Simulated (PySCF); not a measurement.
# OF: single-point calculation

The run: single-point calculation of OF (Oxygen monofluoride), multiplicity 2. Method and program: HF/3-21G, UHF (PySCF 2.14.0).

The geometry comes from this level: PBE0-D4/def2-TZVP.

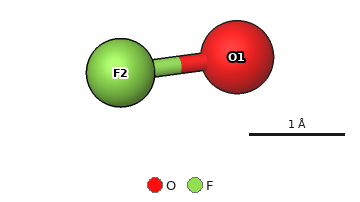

**Figure 1.** The input geometry (ball-and-stick view, seen at a tilt; atoms are numbered from 1 in the order of the input).

**Input file (input.py)**
```python
from pyscf import gto

mol = gto.Mole()
mol.atom = [
    ('O', (0.000000, 0.000000, -0.015950)),
    ('F', (-0.000000, -0.000000, 1.314400)),
]
mol.max_memory = 1860
mol.basis = '3-21g'
mol.verbose = 3
mol.spin = 1
mol.build()

calc0 = mol.UHF()
calc0.conv_tol = 1e-10
calc0.kernel()
if not calc0.converged:
    calc0 = calc0.newton().run(calc0.mo_coeff, calc0.mo_occ)

e_final = calc0.e_tot
print(f'total energy: {e_final:.8f} hartree')
```

Machine: 1 thread of Arm Neoverse V2, 24 GiB of memory available, shared host.

Launched with:
```bash
OMP_NUM_THREADS=1 python input.py
```

**The program's output**
```
WARN: HOMO -0.324230729390261 >= LUMO -0.324230729390261

converged SCF energy = -173.196854477095  <S^2> = 0.76436687  2S+1 = 2.0143156
total energy: -173.19685448 hartree
```

**Results in brief**

| quantity | value |
| --- | --- |
| outcome | converged |
| total energy | −173.196854 hartree |
| basis functions | 18 |
| ⟨S²⟩ | 0.764 |
| dipole moment | 0.40 D |
| wall time | 0.58 s |
| peak memory | 0.12 GiB |
